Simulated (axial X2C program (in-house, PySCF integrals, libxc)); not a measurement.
Relativistic diatomic calculation for AtMn⁻

- system: AtMn⁻. The reference is closed-shell AtMn; the roots are the vertical energy changes on adding an electron to it, which gives states of AtMn⁻. The distance is the PBE0 minimum at charge 0.
- method: EOM-EA-CCSD, two-component X2C with atomic mean-field Coulomb and Gaunt terms, At dyall-acv3z, Mn dyall-acv3z (cores contracted) (axial X2C program (in-house, PySCF integrals, libxc))

Input:
```
{"zs": [85, 25], "q": -1, "bas": ["dyall-acv3z", "dyall-acv3z"], "r0": 2.66, "eom": "ea", "thr": -1.0, "nmax": 92, "grid": [1, 0.96, 1.045, 0.92, 1.09, 1.15], "rq": 0}
```

The line is the task of a batch: nuclear charges, charge, bases, a first guess of the distance and further settings. This report covers the levels named above. The log is that of the reference distance 2.708 Å.

Launched within a batch (the task file carries these settings):
```bash
python <driver script> task.json out
```

Output:
```
two-component X2C + atomic mean field  HF
basis functions 288  fitting functions 1579  grid points 5803
iter        total energy     max residual
   1     -24032.837293709     1.73e+01
   2     -24033.999050342     1.45e+01
   3     -24034.983856737     6.99e+00
   4     -24035.246833240     2.48e+00
   5     -24035.306766366     4.57e-01
   6     -24035.312881448     2.98e-01
   7     -24035.316922724     3.05e-01
   8     -24035.320183682     5.76e-02
   9     -24035.322079581     7.41e-02
  10     -24035.323873162     9.60e-02
  11     -24035.324760662     5.60e-02
  12     -24035.325181697     1.33e-02
  13     -24035.325288414     1.65e-02
  14     -24035.325323531     1.12e-02
  15     -24035.325334540     1.54e-03
  16     -24035.325338277     2.60e-03
  17     -24035.325339336     1.30e-03
  18     -24035.325339895     5.58e-04
  19     -24035.325340337     1.18e-03
  20     -24035.325340610     8.38e-04
  21     -24035.325340724     1.65e-04
  22     -24035.325340763     1.97e-04
  23     -24035.325340777     1.60e-04
  24     -24035.325340785     2.74e-05
  25     -24035.325340792     8.80e-05
  26     -24035.325340796     1.02e-04
  27     -24035.325340798     3.81e-05
  28     -24035.325340798     1.23e-05
  29     -24035.325340799     1.32e-05
  30     -24035.325340799     5.44e-06
  31     -24035.325340799     1.54e-06
converged
one-electron -33638.28404864  Coulomb 9677.27343270  exact exchange -466.29399546  xc functional 0.00000000  nuclear repulsion 415.25168878  atomic mean-field constant -23.27241818
correlated 14  virtual 360  natural virtual 92  E(MP2) -0.340416253  MP2 remainder -0.070948632
iter   CCSD correlation   residual
   1     -0.274536146   1.79e-01
   2     -0.285350305   1.17e-01
   3     -0.295782249   8.88e-02
   4     -0.301522286   6.95e-02
   5     -0.308313590   5.83e-02
   6     -0.313547721   4.85e-02
   7     -0.319347514   4.02e-02
   8     -0.323923697   3.17e-02
   9     -0.326534431   2.57e-02
  10     -0.328728269   1.94e-02
  11     -0.330120356   1.50e-02
  12     -0.331233291   1.17e-02
  13     -0.331762802   8.66e-03
  14     -0.331805721   6.25e-03
  15     -0.331929981   4.82e-03
  16     -0.331931840   3.65e-03
  17     -0.331906774   2.88e-03
  18     -0.331856993   2.14e-03
  19     -0.331830424   1.38e-03
  20     -0.331770684   1.10e-03
  21     -0.331716214   8.48e-04
  22     -0.331631349   7.15e-04
  23     -0.331563384   5.41e-04
  24     -0.331518818   4.17e-04
  25     -0.331475084   3.53e-04
  26     -0.331449035   2.86e-04
  27     -0.331430170   2.45e-04
  28     -0.331411365   2.17e-04
  29     -0.331389752   1.78e-04
  30     -0.331375198   1.44e-04
  31     -0.331368492   1.09e-04
  32     -0.331365720   8.81e-05
  33     -0.331365587   7.07e-05
  34     -0.331366488   5.41e-05
  35     -0.331369313   4.47e-05
  36     -0.331371401   3.56e-05
  37     -0.331373149   2.76e-05
  38     -0.331374198   2.33e-05
  39     -0.331375541   2.08e-05
  40     -0.331377316   1.87e-05
  41     -0.331379266   1.60e-05
  42     -0.331380875   1.31e-05
  43     -0.331382728   1.08e-05
  44     -0.331383547   8.02e-06
  45     -0.331383972   6.30e-06
  46     -0.331384424   5.22e-06
  47     -0.331384504   3.92e-06
  48     -0.331384719   3.21e-06
  49     -0.331384722   2.48e-06
(T) -0.03451605080958015  T1 0.1752  D1 0.4603  max T2 0.155
EOM-EA-CCSD roots
2*Omega      energy/Eh   energy/eV  one-particle weight
    1      -0.04606423     -1.2535      0.716
    1      -0.00331538     -0.0902      0.130
    1       0.00740667      0.2015      0.951
    1       0.00855486      0.2328      0.821  not converged
    1       0.01690597      0.4600      0.003  not converged
    3      -0.00708501     -0.1928      0.003
    3       0.00717647      0.1953      0.877
    3       0.01568228      0.4267      0.089  not converged
    3       0.01819463      0.4951      0.009  not converged
    5       0.01661229      0.4520      0.000  not converged
    5       0.04430727      1.2057      0.000  not converged
    7       0.08700267      2.3675      0.000
```

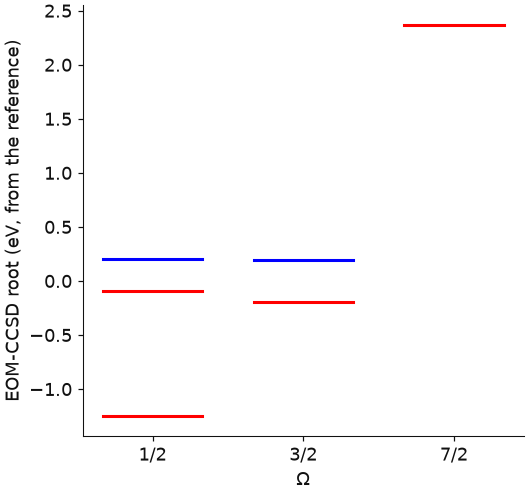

Fig. 1: EOM-CCSD roots by Ω at 2.71 Å; roots whose one-particle weight is under 0.8 have the second colour. The lowest has Ω = 1/2 and lies at −1.253 eV, with one-particle weight 0.72. 4 of the 6 roots are less well described at this level.

Results in brief:

| quantity | value |
| --- | --- |
| outcome | converged |
| HF energy of the reference AtMn | −24035.32534 hartree |
| MP2 energy of the reference AtMn | −24035.66576 hartree |
| CCSD energy of the reference AtMn (with the MP2 share of the virtual spinors left out of the coupled-cluster step) | −24035.72767 hartree |
| CCSD(T) energy of the reference AtMn | −24035.76219 hartree |
| T1 diagnostic (spinor form; for a closed shell √2 times the usual value) | 0.175 |
| hardware | 1 thread of Arm Neoverse N1, 60 GiB of memory available, shared host |
| wall time | 83 s |
| peak memory | 0.99 GiB |

Notes:

Limits: some roots did not converge.
